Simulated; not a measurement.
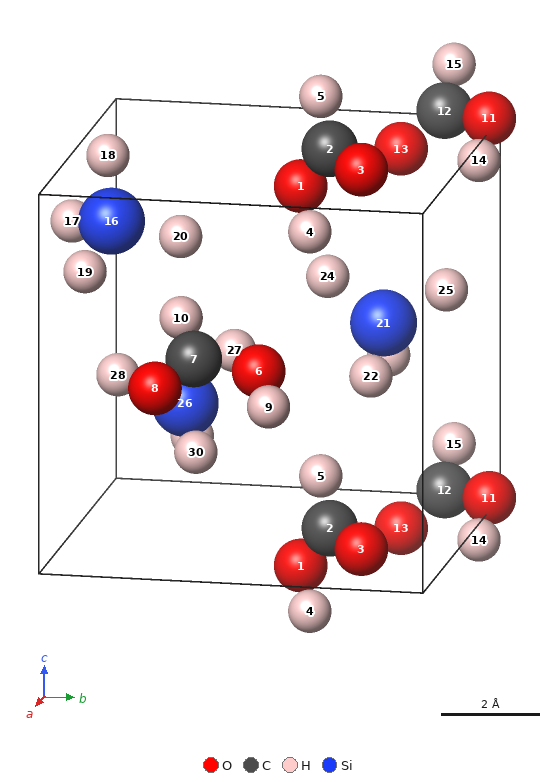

**Figure 1.** The starting structure (spheres-only view of the cell of the calculation, seen slightly off an axis; atoms are numbered from 1 in the order of the input).

**CH$_{6}$O$_{2}$Si: molecular dynamics (part 1 of 3)**

System: CH$_{6}$O$_{2}$Si (disordered cell, 30 atoms in the cell).
Method: DFT PBE, scalar-relativistic, plane waves, PAW, no spin polarisation.

It belongs to a series of runs on one base structure; here: dynamics from the start. Figures and captions count atoms from 1; the log counts them from 0 in places.

### Input
```yaml
accuracy: low
crystal:
  lattice:
    - [7.997395, 0.0, 0.0]
    - [0.0, 7.997395, 0.0]
    - [0.0, 0.0, 7.997395]
  atoms:
    - { symbol: O, position: [0.46834383, 0.57481668, -0.08280883] }
    - { symbol: C, position: [0.5426779, 0.66575902, 0.03883913] }
    - { symbol: O, position: [0.65072514, 0.76947464, 0.01631094] }
    - { symbol: H, position: [0.52092064, 0.60906348, -0.18826285] }
    - { symbol: H, position: [0.49005416, 0.63145369, 0.16175513] }
    - { symbol: O, position: [0.77850335, 0.52774943, 0.50500545] }
    - { symbol: C, position: [0.81310104, 0.36572405, 0.53769453] }
    - { symbol: O, position: [0.93274939, 0.2887673, 0.48643997] }
    - { symbol: H, position: [0.87134281, 0.57209364, 0.43681846] }
    - { symbol: H, position: [0.71442372, 0.31291683, 0.6190081] }
    - { symbol: O, position: [0.12077964, 0.99587567, 0.02921497] }
    - { symbol: C, position: [0.02139177, 0.85964267, 0.01791489] }
    - { symbol: O, position: [0.03697258, 0.74951686, -0.08423684] }
    - { symbol: H, position: [0.20313202, 0.98551558, -0.06137235] }
    - { symbol: H, position: [-0.07599986, 0.86463632, 0.11553311] }
    - { symbol: Si, position: [0.50576191, 0.08982078, 0.80952281] }
    - { symbol: H, position: [0.37624615, -0.03878029, 0.77088283] }
    - { symbol: H, position: [0.54070069, 0.08754719, 0.99132817] }
    - { symbol: H, position: [0.66056728, 0.0519927, 0.71355689] }
    - { symbol: H, position: [0.43834892, 0.25614164, 0.76054232] }
    - { symbol: Si, position: [0.17272462, 0.73121792, 0.4899385] }
    - { symbol: H, position: [0.33044935, 0.72984205, 0.3896021] }
    - { symbol: H, position: [0.03127244, 0.71580996, 0.36885494] }
    - { symbol: H, position: [0.1698396, 0.58520474, 0.60462945] }
    - { symbol: H, position: [0.15726466, 0.89166344, 0.58131169] }
    - { symbol: Si, position: [0.41689397, 0.26372154, 0.31570085] }
    - { symbol: H, position: [0.37556413, 0.38400676, 0.45077714] }
    - { symbol: H, position: [0.45085931, 0.09547851, 0.3914003] }
    - { symbol: H, position: [0.2774925, 0.25414815, 0.19458556] }
    - { symbol: H, position: [0.57131285, 0.32247981, 0.22900317] }
basis:
  ecutwfc: 420.0
kpoints:
  mp_grid: { grid: [1, 1, 1] }
hamiltonian:
  xc: pbe
scf:
  occupations: { method: fermi_dirac, width: 0.02 }
  lower_state_search: "off"
md:
  timestep: 0.75
  n_steps: 300
  ensemble: nvt_langevin
  temperature: 350.0
  initial_velocities: maxwell_boltzmann
  seed: 174428
  friction: 0.02
```

Run as:
```bash
dft run input.yaml --threads 1 --pin off --max-ram 3072MiB --backend cpu --events-out ev --progress --plain --runs-dir out
```

### What the program printed
```
Warning: md: disabling space-group detection — thermal motion breaks the input geometry's symmetry, so no spatial operation reduces the k-mesh or symmetrises the density; time reversal is kept, so that k and −k are solved as one point where they differ and the mesh holds both, and exact exchange and, on two spinor components, a DFT+U term hold to it where the run has them: on two components no moment then forms, and a state that bears one, which a typed moment (crystal.atoms[].spin; refused beside efield: under a hybrid functional) reaches, can lie lower, under hf by electronvolts; crystal.symmetry.detect: false (a key that needs symmetry detection or time reversal refuses this as the deck is read) with time_reversal: false beside it drops time reversal too
Engine: dft, x86_64-unknown-linux-gnu
Pseudopotentials: kind: paw
Pseudopotential: O, paw, valence charge 6, recommended cutoff 420 eV (normal), O.paw
Pseudopotential: C, paw, valence charge 4, recommended cutoff 420 eV (normal), C.paw
Pseudopotential: H, paw, valence charge 1, recommended cutoff 420 eV (normal), H.paw
Pseudopotential: Si, paw, valence charge 4, recommended cutoff 420 eV (normal), Si.paw
Functional definition: PBE
  parameter kappa = 0.804
  parameter beta = 0.06672455060314922
  exchange = pbe_x(kappa = kappa, mu = beta*pi^2/3)
  correlation = pbe_c(beta = beta)
Crystal: 30 atoms, lattice volume = 511.500 Å³
Basis set: ecut = 420 eV, 9939 PW (Γ), exchange–correlation on 108×108×108 points (8 copies of the dense FFT grid, shifted against one another)
Bands: 69, of which v1, the nominal top of the filled ones, is band 39 counted from 1 (38 counted from 0)
Symmetry: 1 space group operations
k-points: 1
Non-local potential: O, projectors of the file, l = 0: 2, l = 1: 2, l = 2: 1
Non-local potential: C, projectors of the file, l = 0: 2, l = 1: 2, l = 2: 1
Non-local potential: H, projectors of the file, l = 0: 2, l = 1: 1
Non-local potential: Si, projectors of the file, l = 0: 2, l = 1: 2, l = 2: 2
PAW form: soft (Blöchl's): semilocal exchange-correlation on the pseudo side does not see the compensation charge
PAW one-centre angular grid: O, 110 points (default); XC on 64 Gauss nodes
PAW one-centre angular grid: C, 110 points (default); XC on 64 Gauss nodes
PAW one-centre angular grid: H, 110 points (default); XC on 64 Gauss nodes
PAW one-centre angular grid: Si, 110 points (default); XC on 64 Gauss nodes
Initial density: superposition of atomic densities (neutral atoms: chi_scale 0, normalization atom), corrected by the library's trained network
Initial wavefunctions: pseudopotential atomic-orbital guess
Functional: x = pbe(κ = 0.804, μ = 0.2195149727645171), c = pbe(β = 0.06672455060314922)
SCF iter   1: F=—  HF=-6347.782008 eV  |F-HF|=—  |Δ(HF+E_count)|=         —  Δρ=3.56e-3  dr2=9.78e-2  ethr=1.77e-3  ⟨swp⟩=6.0  Hψ=330  notcnv=0  defer=15
preconditioner: auto → Resta (q_TF=auto, 1.994 Å⁻¹)  ε∞=2.3  [insulator: Δε(μ)=5.018 eV  Ē_g=11.728 eV  σ=0.020 eV  W_gap=1.00  n_scr=80 (ndim 8)  ℏωp=13.3 eV  f_vac=0.325  D(μ)=0.00/eV (n_scr^D=0)  ε∞_Penn≈2.3  vacuum switching on, ρ_ref=1.0e-2 e/Å³]
SCF iter   2: F=—  HF=-6347.771605 eV  |F-HF|=—  |Δ(HF+E_count)|=   1.04e-2  Δρ=2.47e-3  dr2=2.61e-2  ethr=1.25e-4  ⟨swp⟩=2.0  Hψ=107  notcnv=0  defer=26
SCF iter   3: F=—  HF=-6347.768906 eV  |F-HF|=—  |Δ(HF+E_count)|=   2.70e-3  Δρ=9.84e-4  dr2=6.55e-3  ethr=3.35e-5  ⟨swp⟩=2.0  Hψ=82  notcnv=0  defer=26
SCF iter   4: F=—  HF=-6347.768149 eV  |F-HF|=—  |Δ(HF+E_count)|=   7.57e-4  Δρ=3.25e-4  dr2=6.98e-4  ethr=8.39e-6  ⟨swp⟩=2.0  Hψ=64  notcnv=0  defer=26
SCF iter   5: F=—  HF=-6347.768232 eV  |F-HF|=—  |Δ(HF+E_count)|=   8.33e-5  Δρ=1.76e-4  dr2=1.33e-4  ethr=8.95e-7  ⟨swp⟩=2.0  Hψ=82  notcnv=0  defer=26
SCF iter   6: F=—  HF=-6347.768222 eV  |F-HF|=—  |Δ(HF+E_count)|=   1.01e-5  Δρ=3.71e-5  dr2=4.86e-6  ethr=1.70e-7  ⟨swp⟩=2.0  Hψ=81  notcnv=0  defer=26
SCF iter   7: F=—  HF=-6347.768625 eV  |F-HF|=—  |Δ(HF+E_count)|=   4.03e-4  Δρ=2.25e-5  dr2=2.19e-6  ethr=6.24e-9  ⟨swp⟩=2.0  Hψ=106  notcnv=0  defer=26
SCF iter   8: F=—  HF=-6347.768625 eV  |F-HF|=—  |Δ(HF+E_count)|=   1.53e-7  Δρ=6.27e-6  dr2=1.47e-7  ethr=2.81e-9  ⟨swp⟩=2.0  Hψ=80  notcnv=0  defer=26
SCF iter   9: F=-6347.768625 eV  HF=-6347.768625 eV  |F-HF|=9.09e-9  |Δ(HF+E_count)|=   4.25e-8  Δρ=1.52e-6  dr2=7.95e-9  ethr=3.85e-11  ⟨swp⟩=5.0  Hψ=207  notcnv=0
SCF 1 converged in 9 iterations: F = -6347.768625 eV  dr2 = 7.95e-9
  greatest PAW one-centre occupation: 0.879 electrons in one spin orbital (limit 2), on the O atom at site 2 (counted from 0), in its partial waves of l = 0
md step     0: t =     0.00 fs  T =   338.3 K  F+E_penalty+E_count = -6347.76862500 eV  E_kin = 1.311989 eV  (9 SCF iters)
Initial density: handed on by an earlier stage of this run
Initial wavefunctions: those handed on with the density
iter 1 solved again at ethr=3.56e-5 eV; its pass at ethr=3.10e-3 eV (dr2=2.78e-2 eV) is discarded
SCF iter   1: F=—  HF=-6347.722952 eV  |F-HF|=—  |Δ(HF+E_count)|=         —  Δρ=3.00e-3  dr2=2.98e-2  ethr=3.56e-5  ⟨swp⟩=7.0  Hψ=363  notcnv=0
preconditioner: auto → Resta (q_TF=auto, 1.994 Å⁻¹)  ε∞=2.3  [insulator: Δε(μ)=4.750 eV  Ē_g=11.682 eV  σ=0.020 eV  W_gap=1.00  n_scr=80 (ndim 8)  ℏωp=13.3 eV  f_vac=0.315  D(μ)=0.00/eV (n_scr^D=0)  ε∞_Penn≈2.3]
SCF iter   2: F=—  HF=-6347.716872 eV  |F-HF|=—  |Δ(HF+E_count)|=   6.08e-3  Δρ=1.46e-3  dr2=6.30e-3  ethr=3.56e-5  ⟨swp⟩=3.0  Hψ=136  notcnv=0
SCF iter   3: F=—  HF=-6347.716163 eV  |F-HF|=—  |Δ(HF+E_count)|=   7.09e-4  Δρ=8.17e-4  dr2=2.66e-3  ethr=8.08e-6  ⟨swp⟩=2.0  Hψ=137  notcnv=0
SCF iter   4: F=—  HF=-6347.715638 eV  |F-HF|=—  |Δ(HF+E_count)|=   5.25e-4  Δρ=1.37e-4  dr2=7.73e-5  ethr=3.41e-6  ⟨swp⟩=2.0  Hψ=109  notcnv=0
SCF iter   5: F=—  HF=-6347.715693 eV  |F-HF|=—  |Δ(HF+E_count)|=   5.43e-5  Δρ=5.02e-5  dr2=1.28e-5  ethr=9.92e-8  ⟨swp⟩=2.0  Hψ=106  notcnv=0
SCF iter   6: F=—  HF=-6347.716030 eV  |F-HF|=—  |Δ(HF+E_count)|=   3.38e-4  Δρ=1.28e-5  dr2=1.31e-6  ethr=1.65e-8  ⟨swp⟩=2.0  Hψ=106  notcnv=0
SCF iter   7: F=—  HF=-6347.716031 eV  |F-HF|=—  |Δ(HF+E_count)|=   4.39e-7  Δρ=6.54e-6  dr2=2.45e-7  ethr=1.68e-9  ⟨swp⟩=2.0  Hψ=91  notcnv=0
SCF iter   8: F=—  HF=-6347.716031 eV  |F-HF|=—  |Δ(HF+E_count)|=   2.93e-8  Δρ=5.54e-6  dr2=1.46e-7  ethr=3.14e-10  ⟨swp⟩=3.0  Hψ=107  notcnv=0
SCF iter   9: F=-6347.716031 eV  HF=-6347.716031 eV  |F-HF|=3.46e-9  |Δ(HF+E_count)|=   2.43e-8  Δρ=1.06e-6  dr2=6.24e-9  ethr=3.85e-11  ⟨swp⟩=3.0  Hψ=231  notcnv=0
SCF 2 converged in 9 iterations: F = -6347.716031 eV  dr2 = 6.24e-9
  greatest PAW one-centre occupation: 0.879 electrons in one spin orbital (limit 2), on the O atom at site 12 (counted from 0), in its partial waves of l = 0
md step     1: t =     0.75 fs  T =   343.2 K  F+E_penalty+E_count = -6347.71603083 eV  E_kin = 1.330850 eV  (9 SCF iters)
[... from here on the SCF iterations and repeated set-up lines of each step are left out, up to the last step ...]
md step     2: t =     1.50 fs  T =   327.3 K  F+E_penalty+E_count = -6347.60581592 eV  E_kin = 1.269336 eV  (9 SCF iters)
md step     3: t =     2.25 fs  T =   289.7 K  F+E_penalty+E_count = -6347.49306542 eV  E_kin = 1.123228 eV  (9 SCF iters)
md step     4: t =     3.00 fs  T =   287.8 K  F+E_penalty+E_count = -6347.41271700 eV  E_kin = 1.116118 eV  (9 SCF iters)
md step     5: t =     3.75 fs  T =   282.5 K  F+E_penalty+E_count = -6347.36106040 eV  E_kin = 1.095323 eV  (7 SCF iters)
md step     6: t =     4.50 fs  T =   288.3 K  F+E_penalty+E_count = -6347.32630918 eV  E_kin = 1.117894 eV  (7 SCF iters)
md step     7: t =     5.25 fs  T =   296.5 K  F+E_penalty+E_count = -6347.28068478 eV  E_kin = 1.149595 eV  (7 SCF iters)
md step     8: t =     6.00 fs  T =   261.4 K  F+E_penalty+E_count = -6347.20872456 eV  E_kin = 1.013791 eV  (7 SCF iters)
md step     9: t =     6.75 fs  T =   237.2 K  F+E_penalty+E_count = -6347.13437884 eV  E_kin = 0.919802 eV  (7 SCF iters)
md step    10: t =     7.50 fs  T =   253.5 K  F+E_penalty+E_count = -6347.09136313 eV  E_kin = 0.983039 eV  (9 SCF iters)
md step    11: t =     8.25 fs  T =   243.1 K  F+E_penalty+E_count = -6347.07536418 eV  E_kin = 0.942810 eV  (7 SCF iters)
md step    12: t =     9.00 fs  T =   249.7 K  F+E_penalty+E_count = -6347.05777160 eV  E_kin = 0.968178 eV  (7 SCF iters)
md step    13: t =     9.75 fs  T =   247.0 K  F+E_penalty+E_count = -6347.02581836 eV  E_kin = 0.958009 eV  (7 SCF iters)
md step    14: t =    10.50 fs  T =   253.9 K  F+E_penalty+E_count = -6346.99304975 eV  E_kin = 0.984694 eV  (7 SCF iters)
md step    15: t =    11.25 fs  T =   234.6 K  F+E_penalty+E_count = -6346.97075346 eV  E_kin = 0.909903 eV  (7 SCF iters)
md step    16: t =    12.00 fs  T =   237.6 K  F+E_penalty+E_count = -6346.96717476 eV  E_kin = 0.921215 eV  (7 SCF iters)
md step    17: t =    12.75 fs  T =   241.7 K  F+E_penalty+E_count = -6346.98761750 eV  E_kin = 0.937169 eV  (7 SCF iters)
md step    18: t =    13.50 fs  T =   256.6 K  F+E_penalty+E_count = -6347.02780526 eV  E_kin = 0.994932 eV  (7 SCF iters)
md step    19: t =    14.25 fs  T =   269.7 K  F+E_penalty+E_count = -6347.06794816 eV  E_kin = 1.045751 eV  (7 SCF iters)
md step    20: t =    15.00 fs  T =   278.0 K  F+E_penalty+E_count = -6347.08585859 eV  E_kin = 1.077917 eV  (9 SCF iters)
md step    21: t =    15.75 fs  T =   280.2 K  F+E_penalty+E_count = -6347.08182248 eV  E_kin = 1.086446 eV  (7 SCF iters)
md step    22: t =    16.50 fs  T =   294.7 K  F+E_penalty+E_count = -6347.07964856 eV  E_kin = 1.142901 eV  (7 SCF iters)
md step    23: t =    17.25 fs  T =   282.6 K  F+E_penalty+E_count = -6347.10099118 eV  E_kin = 1.095833 eV  (7 SCF iters)
md step    24: t =    18.00 fs  T =   294.6 K  F+E_penalty+E_count = -6347.13623260 eV  E_kin = 1.142241 eV  (7 SCF iters)
md step    25: t =    18.75 fs  T =   299.5 K  F+E_penalty+E_count = -6347.14835604 eV  E_kin = 1.161398 eV  (7 SCF iters)
md step    26: t =    19.50 fs  T =   298.7 K  F+E_penalty+E_count = -6347.13069874 eV  E_kin = 1.158396 eV  (7 SCF iters)
md step    27: t =    20.25 fs  T =   305.0 K  F+E_penalty+E_count = -6347.12176981 eV  E_kin = 1.182557 eV  (7 SCF iters)
md step    28: t =    21.00 fs  T =   304.5 K  F+E_penalty+E_count = -6347.15150639 eV  E_kin = 1.180710 eV  (7 SCF iters)
md step    29: t =    21.75 fs  T =   328.8 K  F+E_penalty+E_count = -6347.20172564 eV  E_kin = 1.275068 eV  (7 SCF iters)
md step    30: t =    22.50 fs  T =   344.0 K  F+E_penalty+E_count = -6347.24567505 eV  E_kin = 1.334040 eV  (9 SCF iters)
md step    31: t =    23.25 fs  T =   339.5 K  F+E_penalty+E_count = -6347.25581532 eV  E_kin = 1.316680 eV  (7 SCF iters)
md step    32: t =    24.00 fs  T =   317.9 K  F+E_penalty+E_count = -6347.20973206 eV  E_kin = 1.232857 eV  (7 SCF iters)
md step    33: t =    24.75 fs  T =   302.9 K  F+E_penalty+E_count = -6347.11204422 eV  E_kin = 1.174641 eV  (7 SCF iters)
md step    34: t =    25.50 fs  T =   275.9 K  F+E_penalty+E_count = -6346.98952141 eV  E_kin = 1.070016 eV  (7 SCF iters)
md step    35: t =    26.25 fs  T =   245.6 K  F+E_penalty+E_count = -6346.90296276 eV  E_kin = 0.952236 eV  (7 SCF iters)
md step    36: t =    27.00 fs  T =   255.6 K  F+E_penalty+E_count = -6346.88420781 eV  E_kin = 0.991191 eV  (7 SCF iters)
md step    37: t =    27.75 fs  T =   260.8 K  F+E_penalty+E_count = -6346.92223966 eV  E_kin = 1.011209 eV  (7 SCF iters)
md step    38: t =    28.50 fs  T =   304.9 K  F+E_penalty+E_count = -6346.99034659 eV  E_kin = 1.182183 eV  (7 SCF iters)
md step    39: t =    29.25 fs  T =   326.2 K  F+E_penalty+E_count = -6347.02997985 eV  E_kin = 1.264907 eV  (7 SCF iters)
md step    40: t =    30.00 fs  T =   336.5 K  F+E_penalty+E_count = -6347.01741618 eV  E_kin = 1.304723 eV  (9 SCF iters)
md step    41: t =    30.75 fs  T =   328.0 K  F+E_penalty+E_count = -6346.96314995 eV  E_kin = 1.272073 eV  (7 SCF iters)
md step    42: t =    31.50 fs  T =   307.5 K  F+E_penalty+E_count = -6346.87947976 eV  E_kin = 1.192450 eV  (7 SCF iters)
md step    43: t =    32.25 fs  T =   281.9 K  F+E_penalty+E_count = -6346.80165605 eV  E_kin = 1.093280 eV  (7 SCF iters)
md step    44: t =    33.00 fs  T =   268.3 K  F+E_penalty+E_count = -6346.77020034 eV  E_kin = 1.040308 eV  (7 SCF iters)
md step    45: t =    33.75 fs  T =   266.0 K  F+E_penalty+E_count = -6346.79695703 eV  E_kin = 1.031666 eV  (7 SCF iters)
md step    46: t =    34.50 fs  T =   289.9 K  F+E_penalty+E_count = -6346.86527128 eV  E_kin = 1.124310 eV  (7 SCF iters)
md step    47: t =    35.25 fs  T =   318.6 K  F+E_penalty+E_count = -6346.94599602 eV  E_kin = 1.235340 eV  (7 SCF iters)
md step    48: t =    36.00 fs  T =   334.7 K  F+E_penalty+E_count = -6347.01832744 eV  E_kin = 1.297898 eV  (7 SCF iters)
md step    49: t =    36.75 fs  T =   369.8 K  F+E_penalty+E_count = -6347.06959916 eV  E_kin = 1.433929 eV  (7 SCF iters)
md step    50: t =    37.50 fs  T =   366.7 K  F+E_penalty+E_count = -6347.09521256 eV  E_kin = 1.421936 eV  (9 SCF iters)
md step    51: t =    38.25 fs  T =   355.9 K  F+E_penalty+E_count = -6347.10031377 eV  E_kin = 1.380026 eV  (7 SCF iters)
md step    52: t =    39.00 fs  T =   335.2 K  F+E_penalty+E_count = -6347.08378531 eV  E_kin = 1.299939 eV  (7 SCF iters)
md step    53: t =    39.75 fs  T =   333.4 K  F+E_penalty+E_count = -6347.04486682 eV  E_kin = 1.292961 eV  (7 SCF iters)
md step    54: t =    40.50 fs  T =   320.5 K  F+E_penalty+E_count = -6346.98509396 eV  E_kin = 1.242795 eV  (7 SCF iters)
md step    55: t =    41.25 fs  T =   307.4 K  F+E_penalty+E_count = -6346.93136029 eV  E_kin = 1.191980 eV  (7 SCF iters)
md step    56: t =    42.00 fs  T =   289.6 K  F+E_penalty+E_count = -6346.92066155 eV  E_kin = 1.123086 eV  (8 SCF iters)
md step    57: t =    42.75 fs  T =   310.4 K  F+E_penalty+E_count = -6346.94803343 eV  E_kin = 1.203847 eV  (7 SCF iters)
md step    58: t =    43.50 fs  T =   311.7 K  F+E_penalty+E_count = -6346.98054118 eV  E_kin = 1.208772 eV  (7 SCF iters)
md step    59: t =    44.25 fs  T =   315.3 K  F+E_penalty+E_count = -6346.98648397 eV  E_kin = 1.222553 eV  (6 SCF iters)
md step    60: t =    45.00 fs  T =   317.7 K  F+E_penalty+E_count = -6346.96068494 eV  E_kin = 1.232101 eV  (9 SCF iters)
md step    61: t =    45.75 fs  T =   298.0 K  F+E_penalty+E_count = -6346.92067493 eV  E_kin = 1.155503 eV  (7 SCF iters)
md step    62: t =    46.50 fs  T =   296.4 K  F+E_penalty+E_count = -6346.87321715 eV  E_kin = 1.149472 eV  (7 SCF iters)
md step    63: t =    47.25 fs  T =   312.9 K  F+E_penalty+E_count = -6346.82270115 eV  E_kin = 1.213249 eV  (7 SCF iters)
md step    64: t =    48.00 fs  T =   297.4 K  F+E_penalty+E_count = -6346.79165599 eV  E_kin = 1.153399 eV  (7 SCF iters)
md step    65: t =    48.75 fs  T =   300.0 K  F+E_penalty+E_count = -6346.79182770 eV  E_kin = 1.163317 eV  (7 SCF iters)
md step    66: t =    49.50 fs  T =   326.6 K  F+E_penalty+E_count = -6346.82169151 eV  E_kin = 1.266547 eV  (6 SCF iters)
md step    67: t =    50.25 fs  T =   342.8 K  F+E_penalty+E_count = -6346.86999767 eV  E_kin = 1.329268 eV  (7 SCF iters)
md step    68: t =    51.00 fs  T =   375.5 K  F+E_penalty+E_count = -6346.89924052 eV  E_kin = 1.456298 eV  (7 SCF iters)
md step    69: t =    51.75 fs  T =   366.1 K  F+E_penalty+E_count = -6346.87273935 eV  E_kin = 1.419513 eV  (7 SCF iters)
md step    70: t =    52.50 fs  T =   356.4 K  F+E_penalty+E_count = -6346.79190722 eV  E_kin = 1.381962 eV  (9 SCF iters)
md step    71: t =    53.25 fs  T =   352.5 K  F+E_penalty+E_count = -6346.68441333 eV  E_kin = 1.366957 eV  (7 SCF iters)
md step    72: t =    54.00 fs  T =   311.4 K  F+E_penalty+E_count = -6346.58077092 eV  E_kin = 1.207627 eV  (7 SCF iters)
md step    73: t =    54.75 fs  T =   313.4 K  F+E_penalty+E_count = -6346.51692148 eV  E_kin = 1.215456 eV  (7 SCF iters)
automatic band count: iteration 1 solves 47 bands in place of 69: the levels show a gap, and the empty bands left out lie too high to hold charge; the band table
[...]
SCF iter   8: F=—  HF=-6346.825384 eV  |F-HF|=—  |Δ(HF+E_count)|=   1.43e-7  Δρ=3.65e-6  dr2=7.88e-8  ethr=1.45e-9  ⟨swp⟩=2.0  Hψ=106  notcnv=0
SCF iter   9: F=-6346.825384 eV  HF=-6346.825384 eV  |F-HF|=3.65e-9  |Δ(HF+E_count)|=   6.45e-9  Δρ=1.29e-6  dr2=8.81e-9  ethr=3.85e-11  ⟨swp⟩=5.0  Hψ=201  notcnv=0
SCF 301 converged in 9 iterations: F = -6346.825384 eV  dr2 = 8.81e-9
md step   300: t =   225.00 fs  T =   288.1 K  F+E_penalty+E_count = -6346.82538361 eV  E_kin = 1.117268 eV  (9 SCF iters)
```

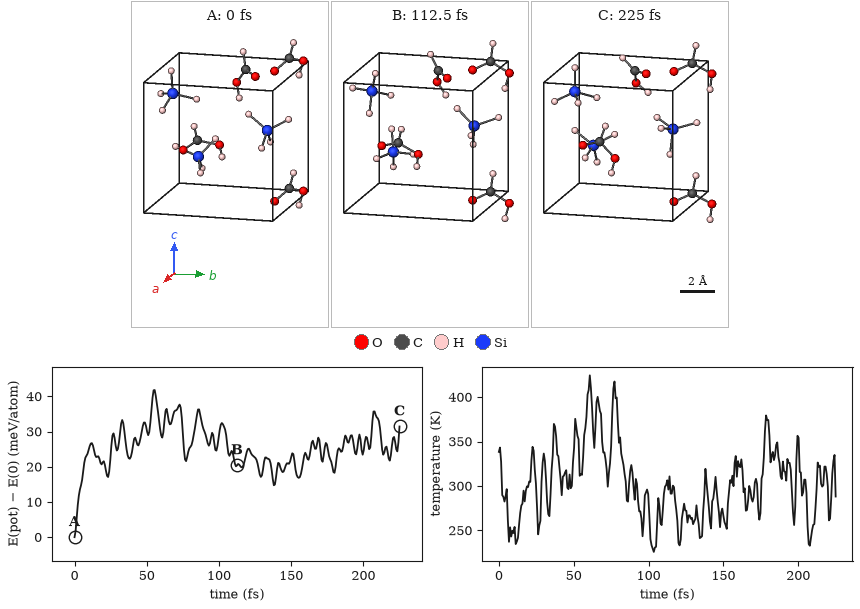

**Figure 2.** Frames of the molecular dynamics (ball-and-stick, simulation cell, seen slightly off an axis) above the curves, on which the letters mark them. The trajectory kept here has 301 frames over 225 fs. The temperature starts at 338 K, ranges from 226 to 424 K and averages 294 K over the second half. The potential energy ends 31.4 meV/atom above its first value. With the common drift removed, the root-mean-square displacement is 1.09 Å, and H17 has moved furthest (2.41 Å).

The PBE dynamics run behind this (30 atoms in its input) took 9.2 min (wall time) on one thread of Intel Xeon Platinum 8488C (Sapphire Rapids), with a peak memory of 0.56 GiB. The host was shared with other jobs. The program was a development build.
